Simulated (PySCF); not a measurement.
# N2 (nitrogen): FCI/STO-3G

What is the vertical singlet–triplet gap of N2 (nitrogen) at FCI/STO-3G? The job is set up through a Python script.

The calculation is run with PySCF 2.14.0.

15 further runs of the same task are left out: 6 that didn't finish, 9 set aside as unsound or not needed.

### Step 1. The structure to begin with

N2: 2 atoms, total charge 0, spin state singlet. SMILES: `N#N`. The coordinates come from a PBE0-D4/def2-TZVP relaxation.

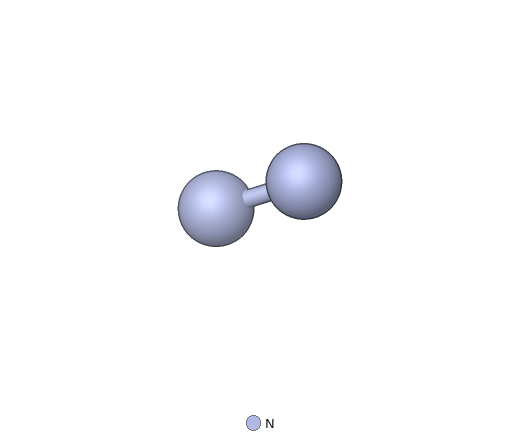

Viewed from a chosen angle; nitrogen light blue.

### Step 2. The energy at FCI/STO-3G

The input, run.py:

```python
from pyscf import gto, scf, mcscf
from pyscf import fci

molecule = gto.M(
    atom='''
N      0.879668    -0.284026     0.453156
N     -0.879668     0.284026    -0.453156
''',
    basis='sto-3g',
    max_memory=1860,
    verbose=3,
    unit='bohr',
    spin=0,
)

mf = scf.RHF(molecule)
mf.conv_tol = 1e-10
mf.kernel()
if not mf.converged:
    mf = mf.newton().run(mf.mo_coeff, mf.mo_occ)

cas = mcscf.CASCI(mf, mf.mo_coeff.shape[-1] - 2, (molecule.nelec[0] - 2, molecule.nelec[1] - 2))  # full CI above the frozen core
cas.fcisolver = fci.direct_spin0.FCI(molecule)  # even spin states alone
cas.kernel()
print('<S^2> = %.4f' % cas.fcisolver.spin_square(cas.ci, cas.ncas, cas.nelecas)[0])
e_final = cas.e_tot
print('Final energy', e_final)
```

On the command line:

```
$ OMP_NUM_THREADS=1 python run.py
```

Output:

```text
converged SCF energy = -107.493380391486
CASCI E = -107.647603640720  E(CI) = -31.3284419933114  S^2 = 0.0000000
<S^2> = 0.0000
Final energy -107.64760364072039
```

Wall time 0.78 s (1 thread of Arm Neoverse V1, shared host); peak memory 0.12 GiB.

### Step 3. The triplet at the same level

The input, calc.py:

```python
from pyscf import gto, mcscf

mol = gto.M(
    atom='N 0.465500 -0.150300 0.239800; N -0.465500 0.150300 -0.239800',
    basis='sto-3g',
    verbose=3,
    spin=2,
    max_memory=1860,
)

mf = mol.ROHF()
mf.conv_tol = 1e-10
mf.kernel()
if not mf.converged:
    mf = mf.newton().run(mf.mo_coeff, mf.mo_occ)

cas = mcscf.CASCI(mf, mf.mo_coeff.shape[-1] - 2, (mol.nelec[0] - 2, mol.nelec[1] - 2))  # full CI above the frozen core
cas.fix_spin_(ss=2.0)
cas.kernel()
e_final = cas.e_tot
print('E = %.10f Eh' % e_final)
```

On the command line:

```
$ OMP_NUM_THREADS=1 python calc.py
```

Output:

```text
converged SCF energy = -107.210583397477
CASCI E = -107.327654889270  E(CI) = -31.0087284244362  S^2 = 2.0000000
E = -107.3276548893 Eh
```

Run time: 0.8 s. Hardware: 1 thread of Arm Neoverse V1, shared host; peak memory 0.12 GiB.

### Step 4. Summary of results

Level: FCI/STO-3G, 2 core orbitals frozen.

```
                                            quantity          value
                               singlet: total energy  -107.64760 Eh
       singlet: dipole moment (Hartree–Fock density)         0.00 D
        singlet: HOMO energy (Hartree–Fock orbitals)      -14.74 eV
        singlet: LUMO energy (Hartree–Fock orbitals)        7.75 eV
      singlet: HOMO–LUMO gap (Hartree–Fock orbitals)       22.49 eV
singlet: correlation energy (2 core orbitals frozen)     -154.2 mEh
                               triplet: total energy  -107.32765 Eh
       triplet: dipole moment (Hartree–Fock density)         0.00 D
triplet: correlation energy (2 core orbitals frozen)     -117.1 mEh
    vertical energy of the triplet above the singlet       8.706 eV
```

What this shows: At this shape the triplet lies 8.71 eV (201 kcal/mol) above the singlet. In a minimal basis such a difference can be off by several eV, whatever the method.
